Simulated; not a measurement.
ClCuH2O (SMILES [OH2+][Cu-][Cl])

```yaml
atoms:
  - { symbol: O, position_ang: [-0.6394, 0.7228, -0.3456] }
  - { symbol: Cu, position_ang: [0.7043, -0.4057, 0.4541] }
  - { symbol: Cl, position_ang: [2.1346, -1.6425, 1.2991] }
  - { symbol: H, position_ang: [-1.5521, 0.4726, -0.1370] }
  - { symbol: H, position_ang: [-0.5973, 0.7791, -1.3122] }
```

The calculation used RKS r2SCAN-D4/def2-SVP.

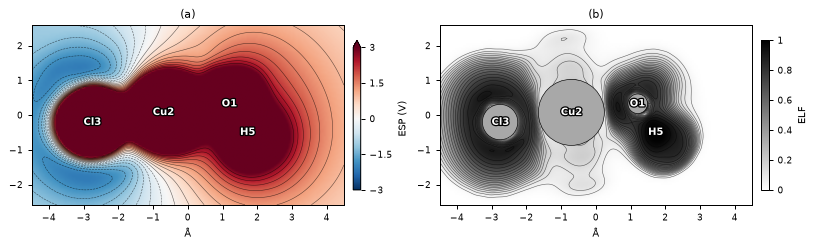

Figure 1. (a) electrostatic potential; (b) ELF on the plane of atoms Cu2, O1 and H5. Grey discs cover the atomic cores in the ELF map.

Interpret the plot.

The plane passes through O, Cu, Cl and H nuclei. Cu–O (1.93 Å): the ELF peaks at about 0.90 in the valence shell of O, 0.6 Å from its nucleus, and is about 0.10 at the midpoint. Cu–Cl (2.07 Å): the ELF peaks at about 0.80 in the valence shell of Cl, 0.8 Å from its nucleus, and is about 0.40 at the midpoint. O–H (0.97 Å): the ELF climbs to about 1 towards the hydrogen, as it does in any bond to H; an ordinary covalent bond to hydrogen. In this plane, outside the dense part of the molecule, the potential is most negative (−2.1 V) near Cl3.

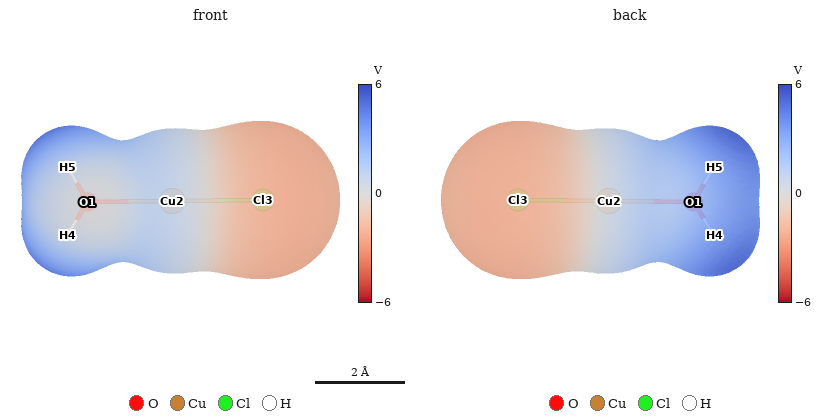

Figure 2. The molecular electrostatic potential painted on the density surface at 0.004 e/bohr³, seen from the front and from behind; the colour scale runs from red (negative) to blue (positive).

Where is the surface potential most negative and most positive?

The most negative region (about −2.1 V) lies over Cl3, the most positive (about +5.0 V) over H4 and H5.

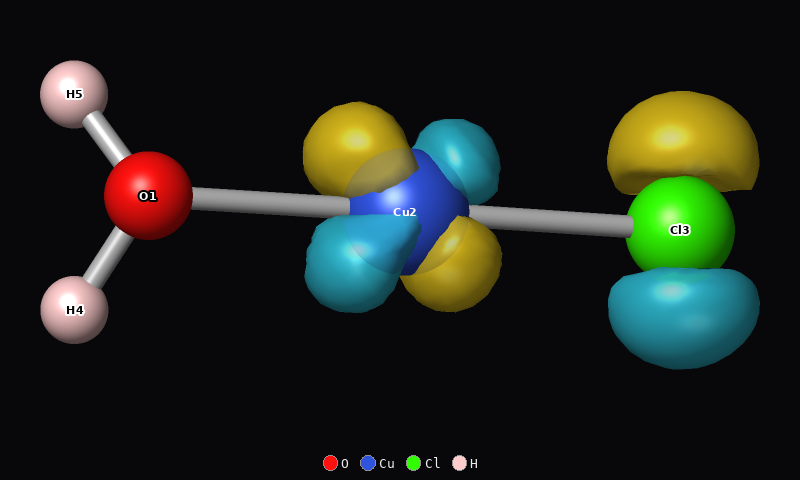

Figure 3. The HOMO−1 at ±0.3 Å⁻³ᐟ² (yellow and cyan are the two phases), seen at a tilt.

Describe this orbital and give its energy.

It lies mainly on Cu2 (about 60 %) and Cl3 (about 40 %). Its energy is −4.76 eV.

The r2SCAN-D4/def2-SVP relaxation behind this (5 atoms in its input) took 24 s (wall time) on one thread of Intel Xeon 6975P-C (Granite Rapids), with a peak memory of 0.16 GiB. Command: `dft run input.yaml --threads 1 --pin off --max-ram 2048MiB --backend cpu --events-out ev --progress --plain --runs-dir out`. The host was shared with other jobs. The program was a development build.
